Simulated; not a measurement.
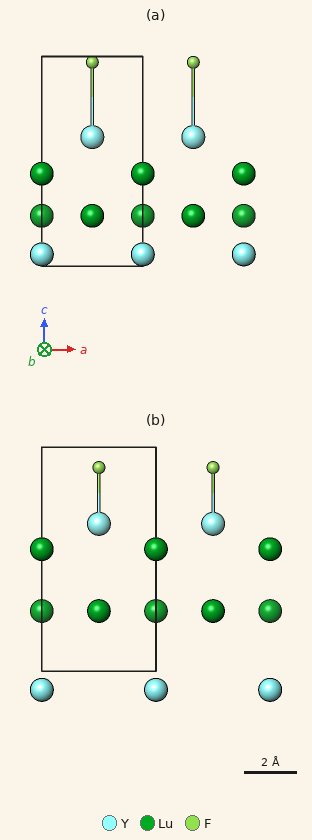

The structure of a crystal of Y2Lu3F (a generated structure, set up in P4mm) (coarse preliminary run) before (top) and after (bottom) a relaxation, at one scale.

A ball-and-stick model of the cell of the calculation, repeated 2 × 1 × 1 with one cell outlined, seen along the b axis.

All numbers below come from DFT PBE, scalar-relativistic, plane waves, PAW.

Input
```yaml
crystal:
  lattice:
    - [3.9083702, 0.0, 0.0]
    - [0.0, 3.9083702, 0.0]
    - [0.0, 0.0, 8.1132807]
  atoms:
    - { symbol: "Y", position: [0.0, 0.0, 0.05570537] }
    - { symbol: "Y", position: [0.5, 0.5, 0.61532815] }
    - { symbol: Lu, position: [0.0, 0.0, 0.4406921] }
    - { symbol: Lu, position: [0.5, 0.0, 0.2398011] }
    - { symbol: Lu, position: [0.0, 0.5, 0.2398011] }
    - { symbol: F, position: [0.5, 0.5, 0.9721587] }
basis:
  ecutwfc: 420
kpoints:
  mp_grid: { grid: [4, 4, 2] }
hamiltonian:
  xc: pbe
scf:
  occupations: { method: gaussian, width: 0.1 }
  lower_state_search: "off"
output:
  forces: true
  stress: true
  eigenvalues: true
relax:
  adjacent_minimum: "off"
  f_tol: 0.04
  max_steps: 70
  cell: { stress_tol: 0.4 }
```

Launched with:
```bash
dft run input.yaml --threads 1 --pin off --max-ram 2560MiB --backend cpu --events-out ev --progress --plain --runs-dir out
```

**Describe what moved and what it gained.**

The largest move relative to the cell is that of Y1, 1.21 Å along −c. By element the largest moves are Y 1.21 Å, Lu 0.90 Å, F 0.55 Å. Cell: a = b 3.908 → 4.419 Å (+13.1 %), c 8.113 → 8.665 Å (+6.8 %). Volume +36.5 %. Some distances before and after: Y1–Lu3 3.124 → 5.443 Å, Y1–Lu3 (another image) 4.990 → 3.222 Å, Y1–Lu4 2.460 → 3.767 Å, Lu4–F6 2.921 → 3.817 Å. Near contacts open, among them: Lu4–F6 (2.92 → 3.82 Å), Lu5–F6 (2.92 → 3.82 Å). The space group stays P4mm (No. 99). The energy falls by 10.630 eV per cell of the calculation in 12 accepted moves (15 points after the start). Largest force component: 9.5 eV/Å at the start, 0.03 eV/Å at the end. Pressure: 32.88 GPa at the start and −0.01 GPa at the end. The line search rejected the trial step at point 7 of the run, counted from 0. The SCF was repeated twice at an unchanged geometry on a basis and grid sized afresh for the cell, which shifted the energy by 0.136 eV per cell of the calculation at most. Cost: 4.7 min on 1 thread of Arm Neoverse V1, on a shared host, peak memory 0.47 GiB.

Limits of the set-up: the k-point mesh may be coarse for a cell with partly filled bands; without a dispersion correction the spacing of layers or molecules that only dispersion holds together is unreliable.
